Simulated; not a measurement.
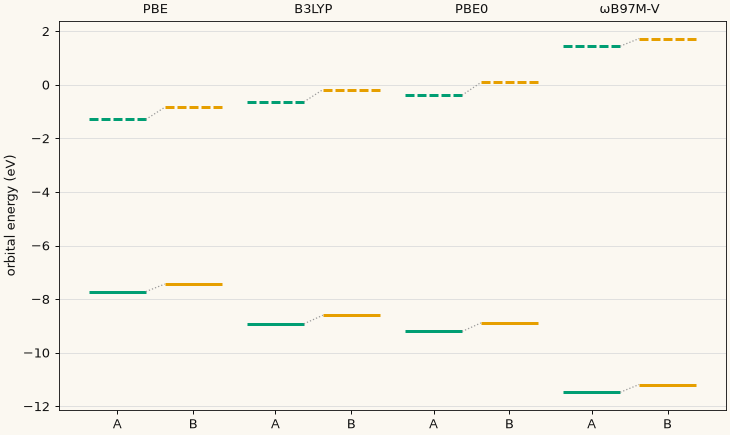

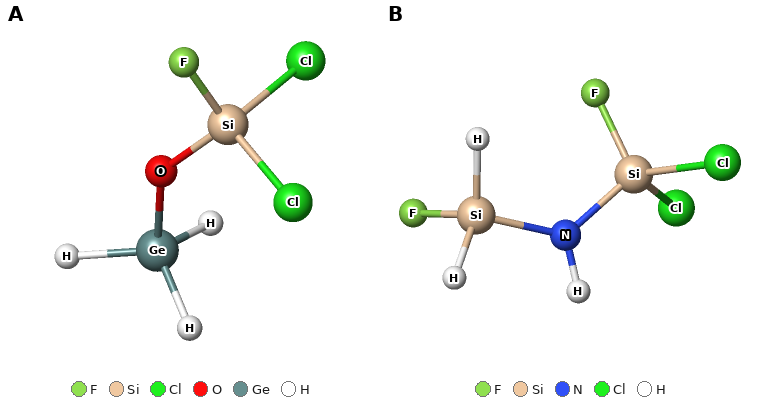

One change: A, GeSiH₃OCl₂F (SMILES F[Si](Cl)(Cl)[O][GeH3]), becomes B, Si₂NH₃Cl₂F₂ (SMILES F[SiH2]N[Si](F)(Cl)Cl). GeH₃O (bound through O) on Si is replaced by SiNH₃F (bound through N). HOMO (solid) and LUMO (dashed) computed in def2-TZVPP at PBE0-D4/def2-TZVP geometries, both minima by their frequencies, gas phase. Empty levels above zero depend strongly on the basis.

What does the change do to HOMO and LUMO?

Answer. PBE: the HOMO rises by 0.28 eV, the LUMO rises by 0.46 eV, and the separation goes from 6.43 to 6.60 eV. B3LYP: the HOMO rises by 0.32 eV, the LUMO rises by 0.46 eV, and the separation goes from 8.28 to 8.42 eV. PBE0: the HOMO rises by 0.32 eV, the LUMO rises by 0.48 eV, and the separation goes from 8.82 to 8.98 eV. ωB97M-V: the HOMO rises by 0.29 eV, the LUMO rises by 0.29 eV, and the separation goes from 12.92 to 12.91 eV.

Do the functionals agree on the effect?

Answer. They agree on the direction for both levels; the HOMO shift lies between 0.28 and 0.32 eV and the LUMO shift between 0.29 and 0.48 eV, while the separations themselves differ by up to 6.5 eV between functionals.

Known limits of this run: one conformer of each flexible molecule.
